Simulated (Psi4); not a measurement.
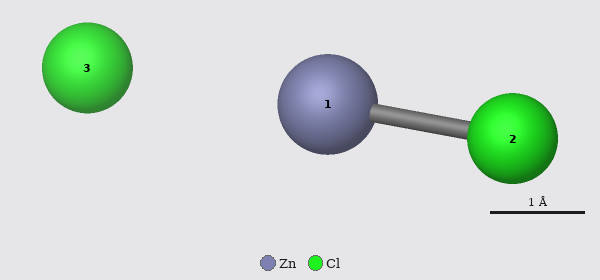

**Figure 1.** The structure as given in the input (ball-and-stick view, seen at an oblique angle; atoms are numbered from 1 in the order of the input). Sticks mark near contacts. Bond lengths as drawn: Cl–Zn 2.14 Å.

ZnCl2: energy and gradient calculation

The run: energy and gradient calculation of ZnCl2. Method and program: HF/def2-SVPD, RHF (Psi4 1.11).

A bond length was changed on purpose from its optimised value.

**The input (job.in)**
```
memory 1600 mb

molecule geom {
  0 1
  Zn    -0.034528    -0.023361     0.643546
  Cl    -0.021688    -0.027511     2.788046
  Cl     0.027560     0.027430    -2.144700
  units angstrom
  symmetry c1
  no_reorient
  no_com
}

set {
  basis         def2-SVPD
  puream        true
  e_convergence 1e-09
  d_convergence 1e-08
  scf_type      pk
}

e_tot, wfn = gradient("hf", return_wfn=True)
oeprop(wfn, "MAYER_INDICES", "MULLIKEN_CHARGES", "DIPOLE")
```

Launch command:
```bash
psi4 job.in job.out -n 1
```

**Output**
```
Psi4 1.11 release

gradient() will perform analytic gradient computation.

   => Loading Basis Set <=

    Name: DEF2-SVPD
    Role: ORBITAL
    Keyword: BASIS

         ---------------------------------------------------------
                                   SCF
                              RHF Reference
                        1 Threads,   1525 MiB Core
         ---------------------------------------------------------

  ==> Geometry <==

    Molecular point group: c1
    Full point group: C1

    Geometry (in Angstrom), charge = 0, multiplicity = 1:

       Center              X                  Y                   Z               Mass
    ------------   -----------------  -----------------  -----------------  -----------------
         ZN          -0.034528000000    -0.023361000000     0.643546000000    63.929142010000
         CL          -0.021688000000    -0.027511000000     2.788046000000    34.968852682000
         CL           0.027560000000     0.027430000000    -2.144700000000    34.968852682000

  Running in c1 symmetry.

  Rotational constants: A =    248.82561  B =      0.03670  C =      0.03670 [cm^-1]
  Rotational constants: A = 7459603.97601  B =   1100.36526  C =   1100.20297 [MHz]
  Nuclear repulsion =  253.597335235244657

  Charge       = 0
  Multiplicity = 1
  Electrons    = 64
  Nalpha       = 32
  Nbeta        = 32

  ==> Algorithm <==

  SCF Algorithm Type is PK.
  DIIS enabled.
  MOM disabled.
  Fractional occupation disabled.
  Guess Type is SAD.
  Energy threshold   = 1.00e-09
  Density threshold  = 1.00e-08
  Integral threshold = 1.00e-12

  ==> Primary Basis <==

  Basis Set: DEF2-SVPD
    Blend: DEF2-SVPD
    Number of shells: 34
    Number of basis functions: 88
    Number of Cartesian functions: 97
    Spherical Harmonics?: true
    Max angular momentum: 3

  ==> Integral Setup <==

  Using in-core PK algorithm.
   Calculation information:
      Number of atoms:                   3
      Number of AO shells:              34
      Number of primitives:             72
      Number of atomic orbitals:        97
      Number of basis functions:        88

      Integral cutoff                 1.00e-12
      Number of threads:                 1

  Performing in-core PK
  Using 15338972 doubles for integral storage.
  We computed 143126 shell quartets total.
  Whereas there are 177310 unique shell quartets.

  ==> DiskJK: Disk-Based J/K Matrices <==

    J tasked:                  Yes
    K tasked:                  Yes
    wK tasked:                  No
    Memory [MiB]:             1144
    Schwarz Cutoff:          1E-12

  Minimum eigenvalue in the overlap matrix is 2.0160107227E-03.
  Reciprocal condition number of the overlap matrix is 4.9535850705E-04.
    Using symmetric orthogonalization.

  ==> Pre-Iterations <==

  SCF Guess: Superposition of Atomic Densities via on-the-fly atomic UHF (no occupation information).

   -------------------------
    Irrep   Nso     Nmo
   -------------------------
     A         88      88
   -------------------------
    Total      88      88
   -------------------------

  ==> Iterations <==

                        Total Energy        Delta E     RMS |[F,P]|

   @RHF iter SAD: -2691.75446945532894   -2.69175e+03   0.00000e+00
   @RHF iter   1: -2694.78524480350916   -3.03078e+00   2.38077e-02 ADIIS/DIIS
   @RHF iter   2: -2685.26277141966057    9.52247e+00   6.46607e-02 ADIIS/DIIS
   @RHF iter   3: -2696.28135762239117   -1.10186e+01   6.09879e-03 ADIIS/DIIS
   @RHF iter   4: -2696.35832960861353   -7.69720e-02   7.44424e-04 ADIIS/DIIS
   @RHF iter   5: -2696.36202097752584   -3.69137e-03   2.13067e-04 ADIIS/DIIS
   @RHF iter   6: -2696.36252705560355   -5.06078e-04   8.72091e-05 DIIS
   @RHF iter   7: -2696.36266236569372   -1.35310e-04   2.67121e-05 DIIS
   @RHF iter   8: -2696.36267639017206   -1.40245e-05   8.78393e-06 DIIS
   @RHF iter   9: -2696.36267763327578   -1.24310e-06   1.60882e-06 DIIS
   @RHF iter  10: -2696.36267767676327   -4.34875e-08   5.72478e-07 DIIS
   @RHF iter  11: -2696.36267768180915   -5.04588e-09   1.77455e-07 DIIS
   @RHF iter  12: -2696.36267768227572   -4.66571e-10   4.67233e-08 DIIS
   @RHF iter  13: -2696.36267768230982   -3.41061e-11   1.00549e-08 DIIS
   @RHF iter  14: -2696.36267768230891    9.09495e-13   1.95394e-09 DIIS
  Energy and wave function converged.

  ==> Post-Iterations <==

    Orbital Energies [Eh]
    ---------------------

    Doubly Occupied:

       1A   -353.434055     2A   -104.818695     3A   -104.758337
       4A    -44.499259     5A    -39.077663     6A    -39.077663
       7A    -39.074356     8A    -10.578303     9A    -10.514300
      10A     -8.052835    11A     -8.050542    12A     -8.050542
      13A     -7.988495    14A     -7.986859    15A     -7.986859
      16A     -5.786331    17A     -3.996074    18A     -3.996074
      19A     -3.992884    20A     -1.096595    21A     -1.003773
      22A     -0.940058    23A     -0.940058    24A     -0.936509
      25A     -0.936505    26A     -0.925474    27A     -0.537706
      28A     -0.485348    29A     -0.485348    30A     -0.431429
      31A     -0.415070    32A     -0.415069

    Virtual:

      33A     -0.031579    34A      0.035973    35A      0.036069
      36A      0.075996    37A      0.136657    38A      0.154570
      39A      0.166127    40A      0.166129    41A      0.194590
      42A      0.194631    43A      0.204009    44A      0.247017
      45A      0.247048    46A      0.275521    47A      0.284969
      48A      0.308114    49A      0.308114    50A      0.332231
      51A      0.332878    52A      0.353134    53A      0.360201
      54A      0.360201    55A      0.467042    56A      0.467139
      57A      0.512571    58A      0.597045    59A      1.050158
      60A      1.137240    61A      1.166532    62A      1.194025
      63A      1.194025    64A      1.202415    65A      1.202634
      66A      1.252054    67A      1.252117    68A      1.260275
      69A      1.260275    70A      1.279969    71A      1.279970
      72A      1.311275    73A      1.330900    74A      1.330926
      75A      1.379799    76A      1.523358    77A      1.523359
      78A      1.574833    79A      1.666533    80A      1.667414
      81A      2.080505    82A      6.916432    83A      6.916432
      84A      6.921297    85A      6.921297    86A      6.925557
      87A      6.925562    88A      6.934900

    Final Occupation by Irrep:
              A
    DOCC [    32 ]
    NA   [    32 ]
    NB   [    32 ]

  @RHF Final Energy: -2696.36267768230891

   => Energetics <=

    Nuclear Repulsion Energy =            253.5973352352446568
    One-Electron Energy =               -4257.3818862419066136
    Two-Electron Energy =                1307.4218733243528732
    Total Energy =                      -2696.3626776823089131

Computation Completed

Properties will be evaluated at   0.000000,   0.000000,   0.000000 [a0]

Properties computed using the SCF density matrix

 Multipole Moments:

 ------------------------------------------------------------------------------------
     Multipole            Electronic (a.u.)      Nuclear  (a.u.)        Total (a.u.)
 ------------------------------------------------------------------------------------

 L = 1.  Multiply by 2.5417464519 to convert [e a0] to [Debye]
 Dipole X            :          1.6912532           -1.7688139           -0.0775607
 Dipole Y            :          1.2757680           -1.3269789           -0.0512109
 Dipole Z            :        -55.9408242           57.1514823            1.2106582
 Magnitude           :                                                    1.2142205

 ------------------------------------------------------------------------------------

	total time  =          2 seconds =       0.03 minutes

         ------------------------------------------------------------
                                   SCF GRAD
         ------------------------------------------------------------

  ==> Geometry <==

    Molecular point group: c1
    Full point group: C1

    Geometry (in Angstrom), charge = 0, multiplicity = 1:

       Center              X                  Y                   Z               Mass
    ------------   -----------------  -----------------  -----------------  -----------------
         ZN          -0.034528000000    -0.023361000000     0.643546000000    63.929142010000
         CL          -0.021688000000    -0.027511000000     2.788046000000    34.968852682000
         CL           0.027560000000     0.027430000000    -2.144700000000    34.968852682000

  Nuclear repulsion =  253.597335235244657

  ==> Basis Set <==

  Basis Set: DEF2-SVPD
    Blend: DEF2-SVPD
    Number of shells: 34
    Number of basis functions: 88
    Number of Cartesian functions: 97
    Spherical Harmonics?: true
    Max angular momentum: 3

  ==> DirectJKGrad: Integral-Direct SCF Gradients <==

    Gradient:                    1
    J tasked:                  Yes
    K tasked:                  Yes
    wK tasked:                  No
    Integrals threads:           1
    Schwarz Cutoff:          1E-12

  -Total Gradient:
     Atom            X                  Y                   Z
    ------   -----------------  -----------------  -----------------
       1       -0.001752537079    -0.001311343533     0.055989311174
       2        0.000260021361     0.000135872071     0.002591362068
       3        0.001492515720     0.001175471464    -0.058580673342

	total time  =          2 seconds =       0.03 minutes

Properties will be evaluated at   0.000000,   0.000000,   0.000000 [a0]
OEProp: No title given, name of density matrix used for the following properties is 'SCF density'

 Multipole Moments:

 ------------------------------------------------------------------------------------
     Multipole            Electronic (a.u.)      Nuclear  (a.u.)        Total (a.u.)
 ------------------------------------------------------------------------------------

 L = 1.  Multiply by 2.5417464519 to convert [e a0] to [Debye]
 Dipole X            :          1.6912532           -1.7688139           -0.0775607
 Dipole Y            :          1.2757680           -1.3269789           -0.0512109
 Dipole Z            :        -55.9408242           57.1514823            1.2106582
 Magnitude           :                                                    1.2142205

 ------------------------------------------------------------------------------------
  Mulliken Charges: (a.u.)
   Center  Symbol    Alpha    Beta     Spin     Total
       1    ZN    14.38040 14.38040  0.00000  1.23921
       2    CL     8.75539  8.75539  0.00000 -0.51077
       3    CL     8.86422  8.86422  0.00000 -0.72844

   Total alpha = 32.00000, Total beta = 32.00000, Total charge = -0.00000

  Mayer Bond Indices:

  Irrep: 1 Size: 3 x 3

                 1                   2                   3

    1     0.00000000000000     0.80323328500932     0.48705310092479
    2     0.80323328500932     0.00000000000000     0.04525725803539
    3     0.48705310092479     0.04525725803539     0.00000000000000

  Atomic Valences:

 #  #
 Irrep: 1
      1:    1.290286385934113
      2:    0.848490543044706
      3:    0.532310358960178

    Psi4 run time: 0:00:03.72
```

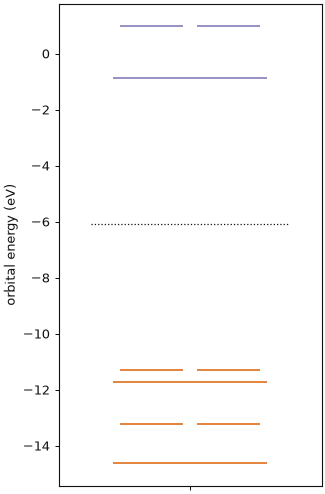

**Figure 2.** Orbital energies near the frontier; the dotted line parts filled from empty levels, and levels within 0.02 eV of each other stand side by side. Highest filled −11.29 eV, lowest empty −0.86 eV, 10.43 eV apart.

**Key numbers**

| quantity | value |
| --- | --- |
| outcome | converged |
| total energy | −2696.362678 hartree |
| basis functions | 88 |
| largest force | 3.014 eV/Å |
| HOMO | −11.29 eV |
| LUMO | −0.86 eV |
| dipole moment | 3.09 D |
| hardware | 1 thread of AMD EPYC (Zen 5), 16 GiB of memory available, shared host |
| wall time | 4.8 s |
| peak memory | 0.32 GiB |
